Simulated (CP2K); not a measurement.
**CHAlClFO2 (SMILES FC1[O][Al]([Cl])[O]1): PM3**

What is the vertical electron affinity of CHAlClFO2 at PM3? 

The calculation is run with CP2K 2026.2.

5 further runs of the same task are left out: 2 that didn't finish, 3 set aside as unsound or not needed.

### 1 The molecule

CHAlClFO2: 7 atoms, total charge 0, spin state singlet. SMILES: `FC1[O][Al]([Cl])[O]1`. Geometry: a GFN2-xTB relaxation, a rough one for these elements and not checked as a minimum.

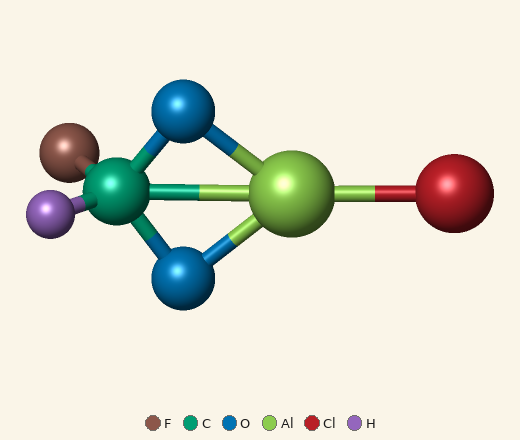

The structure, seen from a chosen angle (fluorine brown, carbon teal, oxygen blue, aluminium green, chlorine red, hydrogen purple).

### 2 Energy and gradient at PM3

Contents of molecule.xyz:

```xyz
7

F     -1.241880    -1.488500    -0.047990
C     -0.766440    -0.308480     0.431960
O      0.535830    -0.487320     0.858580
Al     0.998540     0.496600    -0.490940
Cl     2.637080     1.176970    -1.400270
O     -0.727700     0.614500    -0.595180
H     -1.435430    -0.003770     1.243830
```

Contents of mol.inp:

```
&GLOBAL
   PROJECT_NAME mol
   RUN_TYPE ENERGY_FORCE
   PRINT_LEVEL MEDIUM
&END GLOBAL

&FORCE_EVAL
   METHOD QS
   &DFT
      &QS
         METHOD PM3
         EPS_DEFAULT 1.0E-10
         &SE
            &COULOMB
               CUTOFF [angstrom] 50
               RC_RANGE [angstrom] 0
            &END COULOMB
            &EXCHANGE
               CUTOFF [angstrom] 50
               RC_RANGE [angstrom] 0
            &END EXCHANGE
         &END SE
      &END QS
      &POISSON
         PERIODIC NONE
         POISSON_SOLVER ANALYTIC
      &END POISSON
      &SCF
         SCF_GUESS ATOMIC
         EPS_SCF 1.0E-07
         MAX_SCF 80
         ADDED_MOS 2
         &DIAGONALIZATION
            ALGORITHM STANDARD
         &END DIAGONALIZATION
         &MIXING
            METHOD DIRECT_P_MIXING
            ALPHA 0.4
         &END MIXING
      &END SCF
      &PRINT
         &MOMENTS
            PERIODIC F
            REFERENCE COM
            MAX_MOMENT 1
         &END MOMENTS
         &MO ON
            ENERGIES T
            OCCUPATION_NUMBERS T
            NDIGITS 6
            &EACH
               QS_SCF 0
            &END EACH
            ADD_LAST NUMERIC
         &END MO
         &HIRSHFELD OFF
         &END HIRSHFELD
      &END PRINT
   &END DFT
   &SUBSYS
      &CELL
         ABC 20.1 18.7 18.6
         PERIODIC NONE
      &END CELL
      &TOPOLOGY
         COORD_FILE_NAME molecule.xyz
         COORD_FILE_FORMAT XYZ
         &CENTER_COORDINATES
         &END CENTER_COORDINATES
      &END TOPOLOGY
   &END SUBSYS
   &PRINT
      &FORCES ON
      &END FORCES
   &END PRINT
&END FORCE_EVAL
```

Command:

```sh
OMP_NUM_THREADS=1 cp2k.psmp -i mol.inp > mol.out 2>&1
```

What it wrote:

```text
CP2K| version string:                                       CP2K version 2026.2
[...]
 GLOBAL| Method name                                                        CP2K
[...]
 GLOBAL| Run type                                                   ENERGY_FORCE
[...]
                             - Atoms:                                          7
[...]
                             - Spherical basis functions:                     25
[...]
 Number of electrons:                                                         34
[...]
     1 P_Mix/Diag. 0.40E+00    0.0     0.70901765       -50.4720803368 -5.05E+01
[...]
    21 DIIS/Diag.  0.90E-07    0.0     0.00000010       -56.2816206565 -4.26E-14
  *** SCF run converged in    21 steps ***
  Core-core repulsion energy [eV]:                           2574.09953075997373
  Core Hamiltonian energy [eV]:                             -2529.01146649899420
  Two-electron integral energy [eV]:                        -3153.17769602871749
  Electronic energy [eV]:                                   -4105.60031451335271
  Total energy [eV]:                                        -1531.50078375337966
  Atomic reference energy [eV]:                              1522.92310904530382
  Heat of formation [kcal/mol]:                              -197.80589356417573
[...]
 SE_DIPOLE| Moment [Debye]         -0.79503688      -1.26615931      -0.26956812
 SE_DIPOLE| Derivative [a.u.]       0.00000000       0.00000000       0.00000000
 ENERGY| Total FORCE_EVAL ( QS ) energy [hartree]            -56.281620656509844
 FORCES| Atomic forces [hartree/bohr]
 FORCES|   Atom     x               y               z               |f|
 FORCES|      1  2.24014023E-02  1.94307701E-02 -4.82487023E-03   3.00442511E-02
 FORCES|      2 -6.63670553E-02 -2.84769133E-02  3.65769854E-02   8.09530511E-02
 FORCES|      3  9.30699886E-03 -7.78770329E-03 -2.95067112E-03   1.24889956E-02
 FORCES|      4  4.53719587E-02  1.56739145E-02 -2.77225562E-02   5.54330800E-02
 FORCES|      5 -7.16151609E-03 -2.38495345E-03  4.42696853E-03   8.75062090E-03
 FORCES|      6  1.25977612E-03 -4.34496315E-04 -1.27249111E-02   1.27944982E-02
 FORCES|      7 -4.81156472E-03  3.97938178E-03  7.21905476E-03   9.54470461E-03
 FORCES| Sum    -5.55111512E-17 -1.78329573E-15 -8.32667268E-17
 FORCES| Total atomic force                                       1.78610148E-15
[...]
```

Run time: 0.28 s. Hardware: 1 thread of Arm Neoverse V1, shared host.

### 3 The doublet anion at the same level

molecule.xyz is that of step 2.

Contents of qs.inp:

```
&GLOBAL
  PROJECT qs
  RUN_TYPE ENERGY_FORCE
  PRINT_LEVEL MEDIUM
&END GLOBAL
&FORCE_EVAL
  METHOD Quickstep
  &DFT
    CHARGE -1
    MULTIPLICITY 2
    UKS T
    ! Quickstep
    &QS
      METHOD PM3
      EPS_DEFAULT 1.0E-10
      &SE
        &COULOMB
          CUTOFF [angstrom] 50
          RC_RANGE [angstrom] 0
        &END COULOMB
        &EXCHANGE
          CUTOFF [angstrom] 50
          RC_RANGE [angstrom] 0
        &END EXCHANGE
      &END SE
    &END QS
    ! cluster boundary conditions
    &POISSON
      PERIODIC NONE
      POISSON_SOLVER ANALYTIC
    &END POISSON
    &SCF
      SCF_GUESS ATOMIC
      EPS_SCF 1.0E-07
      MAX_SCF 100
      ADDED_MOS 8
      &DIAGONALIZATION
        ALGORITHM STANDARD
      &END DIAGONALIZATION
      &MIXING
        METHOD DIRECT_P_MIXING
        ALPHA 0.4
      &END MIXING
    &END SCF
    &PRINT
      &MOMENTS
        PERIODIC F
        REFERENCE COM
        MAX_MOMENT 1
      &END MOMENTS
      &MO ON
        ENERGIES T
        OCCUPATION_NUMBERS T
        NDIGITS 6
        &EACH
          QS_SCF 0
        &END EACH
        ADD_LAST NUMERIC
      &END MO
      &HIRSHFELD OFF
      &END HIRSHFELD
    &END PRINT
  &END DFT
  &SUBSYS
    ! vacuum box
    &CELL
      ABC [angstrom] 20.1 18.7 18.6
      PERIODIC NONE
    &END CELL
    &TOPOLOGY
      COORD_FILE_NAME molecule.xyz
      COORD_FILE_FORMAT XYZ
      &CENTER_COORDINATES
      &END CENTER_COORDINATES
    &END TOPOLOGY
  &END SUBSYS
  ! extra output
  &PRINT
    &FORCES ON
    &END FORCES
  &END PRINT
&END FORCE_EVAL
```

Command:

```sh
OMP_NUM_THREADS=1 cp2k.psmp -i qs.inp -o qs.out
```

What it wrote:

```text
CP2K| version string:                                       CP2K version 2026.2
[...]
 GLOBAL| Method name                                                        CP2K
[...]
 GLOBAL| Run type                                                   ENERGY_FORCE
[...]
 *** WARNING in qs_environment.F:2210 :: More added MOs requested than     ***
 *** available. The full set of unoccupied MOs will be used. Use           ***
 *** 'ADDED_MOS -1' to always use all available MOs and to get rid of this ***
[...]
                             - Atoms:                                          7
[...]
                             - Spherical basis functions:                     25
[...]
 Number of electrons:                                                         18
[...]
     1 P_Mix/Diag. 0.40E+00    0.0     0.37947117       -50.8527224380 -5.09E+01
[...]
    30 DIIS/Diag.  0.57E-07    0.0     0.00000005       -56.3786093786 -1.92E-13
  *** SCF run converged in    30 steps ***
  Core-core repulsion energy [eV]:                           2574.09953075997373
  Core Hamiltonian energy [eV]:                             -2562.86999961168203
  Two-electron integral energy [eV]:                        -3090.73902449381330
  Electronic energy [eV]:                                   -4108.23951185858823
  Total energy [eV]:                                        -1534.13998109861541
  Atomic reference energy [eV]:                              1522.92310904530382
  Heat of formation [kcal/mol]:                              -258.66723500383688
[...]
 SE_DIPOLE| Moment [Debye]          0.67039808       0.05874866      -0.53794065
 SE_DIPOLE| Derivative [a.u.]       0.00000000       0.00000000       0.00000000
 ENERGY| Total FORCE_EVAL ( QS ) energy [hartree]            -56.378609378551722
 FORCES| Atomic forces [hartree/bohr]
 FORCES|   Atom     x               y               z               |f|
 FORCES|      1  1.38545477E-02  7.31556128E-03 -6.57043591E-03   1.69893071E-02
 FORCES|      2 -3.61237386E-02 -8.37997084E-03  2.55241862E-02   4.50181350E-02
 FORCES|      3 -5.65850052E-03 -2.70019553E-02  2.31201699E-02   3.59953675E-02
 FORCES|      4  5.94772424E-02  2.41669647E-02 -3.35533870E-02   7.24390387E-02
 FORCES|      5  9.19967707E-03  3.03646772E-03 -5.69163233E-03   1.12360524E-02
 FORCES|      6 -3.43045077E-02 -1.67133481E-03 -1.03713803E-02   3.58769862E-02
 FORCES|      7 -6.44472038E-03  2.53426731E-03  7.54247934E-03   1.02394300E-02
 FORCES| Sum    -1.11022302E-15  8.32667268E-17  1.66533454E-16
 FORCES| Total atomic force                                       1.12572728E-15
[...]
```

It took 0.32 s on 1 thread of Arm Neoverse V1, shared host.

### 4 What came out

At PM3:

| quantity | value |
| --- | --- |
| singlet CHAlClFO2: total energy | -56.28162 Eh |
| singlet CHAlClFO2: dipole moment | 1.52 D |
| singlet CHAlClFO2: HOMO energy | -11.26 eV |
| singlet CHAlClFO2: LUMO energy | -2.10 eV |
| singlet CHAlClFO2: HOMO–LUMO gap | 9.17 eV |
| singlet CHAlClFO2: heat of formation at this unrelaxed shape | -197.8 kcal/mol |
| singlet CHAlClFO2: largest force on an atom | 4.163 eV/Å |
| doublet anion: total energy | -56.37861 Eh |
| doublet anion: HOMO energy (highest over α and β) | -3.04 eV |
| doublet anion: LUMO energy (lowest over α and β) | 3.18 eV |
| doublet anion: heat of formation at this unrelaxed shape | -258.7 kcal/mol |
| doublet anion: largest force on an atom | 3.725 eV/Å |
| vertical electron affinity (to the doublet anion) | 2.639 eV |

**Reading.** At fixed nuclei the extra electron is bound by 2.64 eV (61 kcal/mol). The largest force (singlet CHAlClFO2) is 4.16 eV/Å: the shape isn't a stationary point for this species at this level. A minimal valence basis can't be trusted even for the sign of an electron affinity.
